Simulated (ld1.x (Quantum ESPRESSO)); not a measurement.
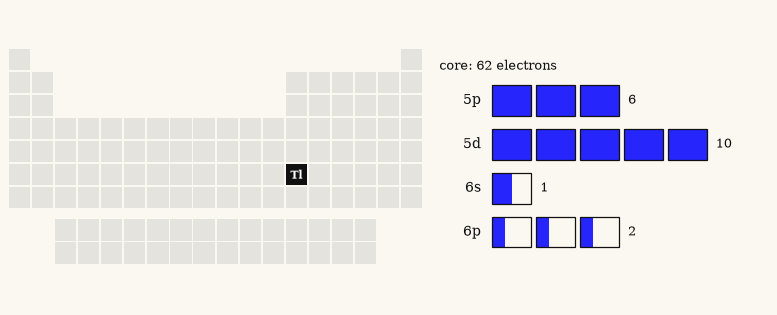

Left, the place of thallium in the periodic table; right, the valence shells of the reference configuration: a box for each of the 2l + 1 orbitals, shaded by the share of the shell that is filled, with the electron count at the right.

# Run report: Tl, pseudopotential generation (part 1 of 2)

Thallium (Tl, Z = 81), core [Kr] 4d10 4f14 5s2, reference valence 5p6 5d10 6s1 6p2, valence charge 19. Computed at this level: TM potential, LDA (PZ), scalar-relativistic, made with ld1.x (Quantum ESPRESSO) 7.5.

**Input file**
```
 &input
   title='Tl', zed=81., rel=1, dft='PZ', iswitch=3,
   config='[Xe] 4f14 5d10 6s1 6p2',
   nld=3, rlderiv=2.05, eminld=-8.0, emaxld=5.0, deld=0.04
 /
 &inputp
   pseudotype=2, tm=.true., lloc=2,
   nlcc=.false.,
   file_pseudopw='Tl.UPF', file_wfcaegen='ae.wfc', file_wfcncgen='nc.wfc', file_beta='beta', file_chi='chi'
 /
3
6S  1  0   1.00   0.00  1.70  1.70  0.0
5P  2  1   6.00   0.00  0.95  0.95  0.0
5D  3  2  10.00   0.00  1.90  1.90  0.0
 &test
   configts(1)='5p6 5d10 6s1 6p2'
 /
```

**Input of the test run**
```
 &input
   title='Tl', zed=81., rel=1, dft='PZ', iswitch=2,
   config='[Xe] 4f14 5d10 6s1 6p2'
 /
 &test
   file_pseudo='Tl.UPF', nconf=10,
   configts(1)='5p6 5d10 6s1 6p2',
   configts(2)='5p6 5d10 6s2 6p1',
   configts(3)='5p6 5d10 6s2 6p0',
   configts(4)='5p6 5d10 6s1 6p0',
   configts(5)='5p6 5d10 6s2 6p1.3',
   configts(6)='5p6 5d9 6s0 6p0',
   configts(7)='5p6 5d9 6s2 6p2',
   configts(8)='5p6 5d9 6s2 6p1',
   configts(9)='5p6 5d10 6s1 6p2', lsdts(9)=1,
   configts(10)='5p6 5d10 6s2 6p1', lsdts(10)=1
 /
```

Hardware: 1 CPU thread, shared host.

Command:
```bash
ld1.x < Tl.in > Tl.out
```

**Output**
```
     Program LD1 v.7.5
     --------------------------- All-electron run ----------------------------

     Tl
     scalar relativistic calculation

     atomic number is 81.00
     dft =PZ   lsd =0 sic =0 latt =0  beta=0.20 tr2=1.0E-14
     Exchange-correlation= PZ
                           (   1   1   0   0   0   0   0)
     mesh =1281 r(mesh) = 100.03807 a.u. xmin = -7.00 dx = 0.01250
     1 Ry =  13.60569312 eV, c = 137.03599908

     n l     nl                  e(Ry)          e(Ha)          e(eV)
     1 0     1S 1( 2.00)     -6289.4920     -3144.7460    -85572.8979
     2 0     2S 1( 2.00)     -1120.0406      -560.0203    -15238.9282
     2 1     2P 1( 6.00)      -963.5780      -481.7890    -13110.1470
     3 0     3S 1( 2.00)      -267.4265      -133.7132     -3638.5224
     3 1     3P 1( 6.00)      -222.4091      -111.2046     -3026.0302
     4 0     4S 1( 2.00)       -59.7437       -29.8719      -812.8545
     4 1     4P 1( 6.00)       -44.9859       -22.4929      -612.0640
     3 2     3D 1(10.00)      -175.7340       -87.8670     -2390.9824
     5 0     5S 1( 2.00)        -9.7925        -4.8962      -133.2332
     5 1     5P 1( 6.00)        -5.7468        -2.8734       -78.1887
     4 2     4D 1(10.00)       -27.6971       -13.8485      -376.8378
     4 3     4F 1(14.00)        -8.5512        -4.2756      -116.3455
     5 2     5D 1(10.00)        -1.2818        -0.6409       -17.4399
     6 0     6S 1( 1.00)        -0.8150        -0.4075       -11.0881
     6 1     6P 1( 2.00)        -0.2484        -0.1242        -3.3798

     final scf error:  1.3E-16 reached in  27 iterations

     Etot =  -40469.406464 Ry,  -20234.703232 Ha, -550614.325225 eV

     Ekin =   45586.166130 Ry,   22793.083065 Ha,  620231.387020 eV
     Encl = -100949.622461 Ry,  -50474.811230 Ha,-1373489.584086 eV
     Eh   =   15628.642625 Ry,    7814.321312 Ha,  212638.515481 eV
     Exc  =    -734.592758 Ry,    -367.296379 Ha,   -9994.643640 eV

     normalization and overlap integrals

     s(1S/1S) =  1.000000  <r> =   0.0163  <r2> =    0.0004  r(max) =   0.0100
     s(2S/2S) =  1.000000  <r> =   0.0688  <r2> =    0.0056  r(max) =   0.0582
     s(2P/2P) =  1.000000  <r> =   0.0624  <r2> =    0.0048  r(max) =   0.0482
     s(3S/3S) =  1.000000  <r> =   0.1777  <r2> =    0.0361  r(max) =   0.1642
     s(3P/3P) =  1.000000  <r> =   0.1794  <r2> =    0.0373  r(max) =   0.1642
     s(4S/4S) =  1.000000  <r> =   0.3919  <r2> =    0.1733  r(max) =   0.3699
     s(4P/4P) =  1.000000  <r> =   0.4179  <r2> =    0.1984  r(max) =   0.3889
     s(3D/3D) =  1.000000  <r> =   0.1625  <r2> =    0.0309  r(max) =   0.1327
     s(5S/5S) =  1.000000  <r> =   0.8759  <r2> =    0.8602  r(max) =   0.8030
     s(5P/5P) =  1.000000  <r> =   1.0063  <r2> =    1.1442  r(max) =   0.8986
     s(4D/4D) =  1.000000  <r> =   0.4400  <r2> =    0.2236  r(max) =   0.3938
     s(4F/4F) =  1.000000  <r> =   0.4677  <r2> =    0.2629  r(max) =   0.3563
     s(5D/5D) =  1.000000  <r> =   1.3821  <r2> =    2.2434  r(max) =   1.1113
     s(6S/6S) =  1.000000  <r> =   2.4215  <r2> =    6.6761  r(max) =   2.0504
     s(6P/6P) =  1.000000  <r> =   3.5496  <r2> =   14.7125  r(max) =   2.8026

     ------------------------ End of All-electron run ------------------------

     --------------------- Generating NC pseudopotential ---------------------

      Generating local pot.: lloc=2, matching radius rcloc =   1.9000

      Wfc   6S  rcut= 1.700  Using Troullier-Martins method

      Wfc   5P  rcut= 0.957  Using Troullier-Martins method

     ------------------- End of pseudopotential generation -------------------

     --------------------------- All-electron run ----------------------------

     Tl
     scalar relativistic calculation

     atomic number is 81.00
     dft =PZ   lsd =0 sic =0 latt =0  beta=0.20 tr2=1.0E-14
     Exchange-correlation= PZ
                           (   1   1   0   0   0   0   0)
     mesh =1281 r(mesh) = 100.03807 a.u. xmin = -7.00 dx = 0.01250
     1 Ry =  13.60569312 eV, c = 137.03599908

     n l     nl                  e(Ry)          e(Ha)          e(eV)
     1 0     1S 1( 2.00)     -6289.4920     -3144.7460    -85572.8979
     2 0     2S 1( 2.00)     -1120.0406      -560.0203    -15238.9282
     2 1     2P 1( 6.00)      -963.5780      -481.7890    -13110.1470
     3 0     3S 1( 2.00)      -267.4265      -133.7132     -3638.5224
     3 1     3P 1( 6.00)      -222.4091      -111.2046     -3026.0302
     4 0     4S 1( 2.00)       -59.7437       -29.8719      -812.8545
     4 1     4P 1( 6.00)       -44.9859       -22.4929      -612.0640
     3 2     3D 1(10.00)      -175.7340       -87.8670     -2390.9824
     5 0     5S 1( 2.00)        -9.7925        -4.8962      -133.2332
     5 1     5P 1( 6.00)        -5.7468        -2.8734       -78.1887
     4 2     4D 1(10.00)       -27.6971       -13.8485      -376.8378
     4 3     4F 1(14.00)        -8.5512        -4.2756      -116.3455
     5 2     5D 1(10.00)        -1.2818        -0.6409       -17.4399
     6 0     6S 1( 1.00)        -0.8150        -0.4075       -11.0881
     6 1     6P 1( 2.00)        -0.2484        -0.1242        -3.3798

     final scf error:  1.3E-16 reached in  27 iterations

     Etot =  -40469.406464 Ry,  -20234.703232 Ha, -550614.325225 eV

     Ekin =   45586.166130 Ry,   22793.083065 Ha,  620231.387020 eV
     Encl = -100949.622461 Ry,  -50474.811230 Ha,-1373489.584086 eV
     Eh   =   15628.642625 Ry,    7814.321312 Ha,  212638.515481 eV
     Exc  =    -734.592758 Ry,    -367.296379 Ha,   -9994.643640 eV

     normalization and overlap integrals

     s(1S/1S) =  1.000000  <r> =   0.0163  <r2> =    0.0004  r(max) =   0.0100
     s(2S/2S) =  1.000000  <r> =   0.0688  <r2> =    0.0056  r(max) =   0.0582
     s(2P/2P) =  1.000000  <r> =   0.0624  <r2> =    0.0048  r(max) =   0.0482
     s(3S/3S) =  1.000000  <r> =   0.1777  <r2> =    0.0361  r(max) =   0.1642
     s(3P/3P) =  1.000000  <r> =   0.1794  <r2> =    0.0373  r(max) =   0.1642
     s(4S/4S) =  1.000000  <r> =   0.3919  <r2> =    0.1733  r(max) =   0.3699
     s(4P/4P) =  1.000000  <r> =   0.4179  <r2> =    0.1984  r(max) =   0.3889
     s(3D/3D) =  1.000000  <r> =   0.1625  <r2> =    0.0309  r(max) =   0.1327
     s(5S/5S) =  1.000000  <r> =   0.8759  <r2> =    0.8602  r(max) =   0.8030
     s(5P/5P) =  1.000000  <r> =   1.0063  <r2> =    1.1442  r(max) =   0.8986
     s(4D/4D) =  1.000000  <r> =   0.4400  <r2> =    0.2236  r(max) =   0.3938
     s(4F/4F) =  1.000000  <r> =   0.4677  <r2> =    0.2629  r(max) =   0.3563
     s(5D/5D) =  1.000000  <r> =   1.3821  <r2> =    2.2434  r(max) =   1.1113
     s(6S/6S) =  1.000000  <r> =   2.4215  <r2> =    6.6761  r(max) =   2.0504
     s(6P/6P) =  1.000000  <r> =   3.5496  <r2> =   14.7125  r(max) =   2.8026

     ------------------------ End of All-electron run ------------------------

     Computing logarithmic derivative in   2.03770
     Computing logarithmic derivative in   2.03770
     Computing the partial wave expansion
     R is outside the sphere for l=    0 j= 0.00
     R is outside the sphere for l=    1 j= 0.00
       no projector for channel:   2

     ---------------------- Testing the pseudopotential ----------------------

     Tl
     scalar relativistic calculation

     atomic number is 81.00   valence charge is 19.00
     dft =PZ   lsd =0 sic =0 latt =0  beta=0.20 tr2=1.0E-14
     mesh =1281 r(mesh) = 100.03807 xmin = -7.00 dx = 0.01250

     n l     nl             e AE (Ry)        e PS (Ry)    De AE-PS (Ry)
     2 1     5P   1( 6.00)       -5.74676       -5.74690        0.00013
     3 2     5D   1(10.00)       -1.28181       -1.28182        0.00000
     1 0     6S   1( 1.00)       -0.81496       -0.81496       -0.00000
     3 1     6P   1( 2.00)       -0.24841       -0.23789       -0.01053  !

     eps = 9.8E-15  iter = 14

     Etot =  -40469.406464 Ry,  -20234.703232 Ha, -550614.325225 eV
     Etotps =  -264.446192 Ry,    -132.223096 Ha,   -3597.973735 eV

     Ekin =      99.343507 Ry,      49.671753 Ha,    1351.637267 eV
     Encl =    -563.395415 Ry,    -281.697707 Ha,   -7665.385118 eV
     Ehrt =     223.468251 Ry,     111.734125 Ha,    3040.440443 eV
     Ecxc =     -24.330225 Ry,     -12.165113 Ha,    -331.029577 eV
     Epseu=       0.467690 Ry,       0.233845 Ha,       6.363249 eV

     ---------------------- End of pseudopotential test ----------------------
```

**Output of the test run (extracts)**
```
     ---------------------- Testing the pseudopotential ----------------------

     Tl
     scalar relativistic calculation

     atomic number is 81.00   valence charge is 19.00
     dft =PZ   lsd =0 sic =0 latt =0  beta=0.20 tr2=1.0E-14
     mesh =1281 r(mesh) = 100.03807 xmin = -7.00 dx = 0.01250

     n l     nl             e AE (Ry)        e PS (Ry)    De AE-PS (Ry)
     2 1     5P   1( 6.00)       -5.74676       -5.74690        0.00013
     3 2     5D   1(10.00)       -1.28181       -1.28182        0.00000
     1 0     6S   1( 1.00)       -0.81496       -0.81496       -0.00000
     3 1     6P   1( 2.00)       -0.24841       -0.23789       -0.01053  !

     eps = 9.7E-15  iter = 13

     Etot =  -40469.406464 Ry,  -20234.703232 Ha, -550614.325223 eV
     Etotps =  -264.446191 Ry,    -132.223096 Ha,   -3597.973729 eV

     Ekin =      99.343507 Ry,      49.671753 Ha,    1351.637266 eV
     Encl =    -563.395414 Ry,    -281.697707 Ha,   -7665.385104 eV
     Ehrt =     223.468250 Ry,     111.734125 Ha,    3040.440436 eV
     Ecxc =     -24.330225 Ry,     -12.165113 Ha,    -331.029576 eV
     Epseu=       0.467690 Ry,       0.233845 Ha,       6.363248 eV

     ---------------------- End of pseudopotential test ----------------------

     ---------------------- Testing the pseudopotential ----------------------

     Tl
     scalar relativistic calculation

     atomic number is 81.00   valence charge is 19.00
     dft =PZ   lsd =0 sic =0 latt =0  beta=0.20 tr2=1.0E-14
     mesh =1281 r(mesh) = 100.03807 xmin = -7.00 dx = 0.01250

     n l     nl             e AE (Ry)        e PS (Ry)    De AE-PS (Ry)
     2 1     5P   1( 6.00)       -5.60474       -5.60056       -0.00418
     3 2     5D   1(10.00)       -1.14796       -1.14190       -0.00605  !
     1 0     6S   1( 2.00)       -0.72273       -0.71762       -0.00511  !
     3 1     6P   1( 1.00)       -0.18968       -0.17816       -0.01152  !

     eps = 4.3E-15  iter = 16

     Etot =  -40469.956491 Ry,  -20234.978245 Ha, -550621.808714 eV
     Etotps =  -265.004824 Ry,    -132.502412 Ha,   -3605.574315 eV
     dEtot_ae =      -0.550026 Ry
     dEtot_ps =      -0.558633 Ry,   Delta E=       0.008606 Ry

     Ekin =      98.199826 Ry,      49.099913 Ha,    1336.076694 eV
     Encl =    -566.080983 Ry,    -283.040492 Ha,   -7701.924143 eV
     Ehrt =     226.037169 Ry,     113.018584 Ha,    3075.392349 eV
     Ecxc =     -24.510100 Ry,     -12.255050 Ha,    -333.476900 eV
     Epseu=       1.349265 Ry,       0.674632 Ha,      18.357685 eV

     ---------------------- End of pseudopotential test ----------------------

     ---------------------- Testing the pseudopotential ----------------------

     Tl
     scalar relativistic calculation

     atomic number is 81.00   valence charge is 19.00
     dft =PZ   lsd =0 sic =0 latt =0  beta=0.20 tr2=1.0E-14
     mesh =1281 r(mesh) = 100.03807 xmin = -7.00 dx = 0.01250

     n l     nl             e AE (Ry)        e PS (Ry)    De AE-PS (Ry)
     2 1     5P   1( 6.00)       -6.14766       -6.13204       -0.01562  !
     3 2     5D   1(10.00)       -1.68877       -1.67161       -0.01715  !
     1 0     6S   1( 2.00)       -1.22681       -1.21295       -0.01386  !
     3 1     6P   1( 0.00)       -0.62067       -0.59768       -0.02299  !

     eps = 9.7E-15  iter = 10

     Etot =  -40469.558908 Ry,  -20234.779454 Ha, -550616.399326 eV
     Etotps =  -264.624216 Ry,    -132.312108 Ha,   -3600.395870 eV
     dEtot_ae =      -0.152444 Ry
     dEtot_ps =      -0.178024 Ry,   Delta E=       0.025580 Ry

     Ekin =      97.795604 Ry,      48.897802 Ha,    1330.576972 eV
     Encl =    -556.018541 Ry,    -278.009270 Ha,   -7565.017637 eV
     Ehrt =     216.255306 Ry,     108.127653 Ha,    2942.303336 eV
     Ecxc =     -24.168238 Ry,     -12.084119 Ha,    -328.825623 eV
     Epseu=       1.511653 Ry,       0.755826 Ha,      20.567081 eV

     ---------------------- End of pseudopotential test ----------------------

     ---------------------- Testing the pseudopotential ----------------------

     Tl
     scalar relativistic calculation

     atomic number is 81.00   valence charge is 19.00
     dft =PZ   lsd =0 sic =0 latt =0  beta=0.20 tr2=1.0E-14
     mesh =1281 r(mesh) = 100.03807 xmin = -7.00 dx = 0.01250

     n l     nl             e AE (Ry)        e PS (Ry)    De AE-PS (Ry)
     2 1     5P   1( 6.00)       -6.93029       -6.90865       -0.02164  !
     3 2     5D   1(10.00)       -2.45598       -2.43561       -0.02037  !
     1 0     6S   1( 1.00)       -1.89802       -1.88284       -0.01518  !
     3 1     6P   1( 0.00)       -1.19954       -1.16851       -0.03103  !

     eps = 5.0E-15  iter = 10

     Etot =  -40468.000787 Ry,  -20234.000394 Ha, -550595.200015 eV
     Etotps =  -263.080138 Ry,    -131.540069 Ha,   -3579.387626 eV
     dEtot_ae =       1.405677 Ry
     dEtot_ps =       1.366053 Ry,   Delta E=       0.039624 Ry

     Ekin =      98.448736 Ry,      49.224368 Ha,    1339.463294 eV
     Encl =    -541.399654 Ry,    -270.699827 Ha,   -7366.117552 eV
     Ehrt =     202.767303 Ry,     101.383652 Ha,    2758.789702 eV
     Ecxc =     -23.552574 Ry,     -11.776287 Ha,    -320.449095 eV
     Epseu=       0.656051 Ry,       0.328025 Ha,       8.926025 eV

     ---------------------- End of pseudopotential test ----------------------

     ---------------------- Testing the pseudopotential ----------------------

     Tl
     scalar relativistic calculation

     atomic number is 81.00   valence charge is 19.00
     dft =PZ   lsd =0 sic =0 latt =0  beta=0.20 tr2=1.0E-14
     mesh =1281 r(mesh) = 100.03807 xmin = -7.00 dx = 0.01250

     n l     nl             e AE (Ry)        e PS (Ry)    De AE-PS (Ry)
     2 1     5P   1( 6.00)       -5.47397       -5.47373       -0.00023
     3 2     5D   1(10.00)       -1.01727       -1.01514       -0.00213
     1 0     6S   1( 2.00)       -0.59764       -0.59588       -0.00176
     3 1     6P   1( 1.30)       -0.08301       -0.07504       -0.00797  !

     eps = 2.4E-15  iter = 17

     Etot =  -40469.997001 Ry,  -20234.998500 Ha, -550622.359878 eV
     Etotps =  -265.042428 Ry,    -132.521214 Ha,   -3606.085937 eV
     dEtot_ae =      -0.590536 Ry
     dEtot_ps =      -0.596236 Ry,   Delta E=       0.005700 Ry

     Ekin =      98.258459 Ry,      49.129230 Ha,    1336.874443 eV
     Encl =    -568.484472 Ry,    -284.242236 Ha,   -7734.625275 eV
     Ehrt =     228.450981 Ry,     114.225490 Ha,    3108.233935 eV
     Ecxc =     -24.588609 Ry,     -12.294305 Ha,    -334.545071 eV
     Epseu=       1.321214 Ry,       0.660607 Ha,      17.976030 eV

     ---------------------- End of pseudopotential test ----------------------

     ---------------------- Testing the pseudopotential ----------------------

     Tl
     scalar relativistic calculation

     atomic number is 81.00   valence charge is 19.00
     dft =PZ   lsd =0 sic =0 latt =0  beta=0.20 tr2=1.0E-14
     mesh =1281 r(mesh) = 100.03807 xmin = -7.00 dx = 0.01250

     n l     nl             e AE (Ry)        e PS (Ry)    De AE-PS (Ry)
     2 1     5P   1( 6.00)       -8.96781       -8.93815       -0.02966  !
     3 2     5D   1( 9.00)       -4.38951       -4.36370       -0.02580  !
     1 0     6S   1( 0.00)       -3.48006       -3.46012       -0.01994  !
     3 1     6P   1( 0.00)       -2.58037       -2.52728       -0.05309  !

     eps = 9.9E-16  iter =  8

     Etot =  -40461.925171 Ry,  -20230.962586 Ha, -550512.537043 eV
     Etotps =  -257.042960 Ry,    -128.521480 Ha,   -3497.247635 eV
     dEtot_ae =       7.481293 Ry
     dEtot_ps =       7.403231 Ry,   Delta E=       0.078062 Ry

     Ekin =      96.181524 Ry,      48.090762 Ha,    1308.616306 eV
     Encl =    -501.984109 Ry,    -250.992054 Ha,   -6829.841738 eV
     Ehrt =     170.936208 Ry,      85.468104 Ha,    2325.705592 eV
     Ecxc =     -21.672232 Ry,     -10.836116 Ha,    -294.865737 eV
     Epseu=      -0.504352 Ry,      -0.252176 Ha,      -6.862058 eV

     ---------------------- End of pseudopotential test ----------------------

     ---------------------- Testing the pseudopotential ----------------------

     Tl
     scalar relativistic calculation

     atomic number is 81.00   valence charge is 19.00
     dft =PZ   lsd =0 sic =0 latt =0  beta=0.20 tr2=1.0E-14
     mesh =1281 r(mesh) = 100.03807 xmin = -7.00 dx = 0.01250

     n l     nl             e AE (Ry)        e PS (Ry)    De AE-PS (Ry)
     2 1     5P   1( 6.00)       -5.98495       -5.99427        0.00932  !
     3 2     5D   1( 9.00)       -1.46395       -1.46810        0.00415
     1 0     6S   1( 2.00)       -0.87865       -0.87776       -0.00089
     3 1     6P   1( 2.00)       -0.27127       -0.25888       -0.01239  !

     eps = 8.6E-15  iter = 15

     Etot =  -40468.881014 Ry,  -20234.440507 Ha, -550607.176107 eV
     Etotps =  -263.918355 Ry,    -131.959177 Ha,   -3590.792142 eV
     dEtot_ae =       0.525450 Ry
     dEtot_ps =       0.527837 Ry,   Delta E=      -0.002386 Ry

     Ekin =      96.234183 Ry,      48.117091 Ha,    1309.332759 eV
     Encl =    -557.770670 Ry,    -278.885335 Ha,   -7588.856565 eV
     Ehrt =     219.947482 Ry,     109.973741 Ha,    2992.537937 eV
     Ecxc =     -23.923904 Ry,     -11.961952 Ha,    -325.501297 eV
     Epseu=       1.594555 Ry,       0.797277 Ha,      21.695024 eV

     ---------------------- End of pseudopotential test ----------------------

     ---------------------- Testing the pseudopotential ----------------------

     Tl
     scalar relativistic calculation

     atomic number is 81.00   valence charge is 19.00
     dft =PZ   lsd =0 sic =0 latt =0  beta=0.20 tr2=1.0E-14
     mesh =1281 r(mesh) = 100.03807 xmin = -7.00 dx = 0.01250

     n l     nl             e AE (Ry)        e PS (Ry)    De AE-PS (Ry)
     2 1     5P   1( 6.00)       -6.54707       -6.54547       -0.00160
     3 2     5D   1( 9.00)       -2.02303       -2.01663       -0.00641  !
     1 0     6S   1( 2.00)       -1.40358       -1.39442       -0.00916  !
     3 1     6P   1( 1.00)       -0.73760       -0.71512       -0.02248  !

     eps = 5.7E-15  iter = 16

     Etot =  -40468.383632 Ry,  -20234.191816 Ha, -550600.408877 eV
     Etotps =  -263.438121 Ry,    -131.719061 Ha,   -3584.258233 eV
     dEtot_ae =       1.022833 Ry
     dEtot_ps =       1.008070 Ry,   Delta E=       0.014762 Ry

     Ekin =      95.797496 Ry,      47.898748 Ha,    1303.391335 eV
     Encl =    -547.314715 Ry,    -273.657357 Ha,   -7446.596054 eV
     Ehrt =     209.873436 Ry,     104.936718 Ha,    2855.473560 eV
     Ecxc =     -23.528749 Ry,     -11.764375 Ha,    -320.124945 eV
     Epseu=       1.734412 Ry,       0.867206 Ha,      23.597871 eV

     ---------------------- End of pseudopotential test ----------------------
```

(Continued in part 2.) Outcome of the run: generated, with a ghost state; the pseudo-atom misses its reference levels by up to 0.14 eV (6p, which has no pseudo-wave of its own).

The calculation behind this took 1.9 s on one thread (processor not recorded).
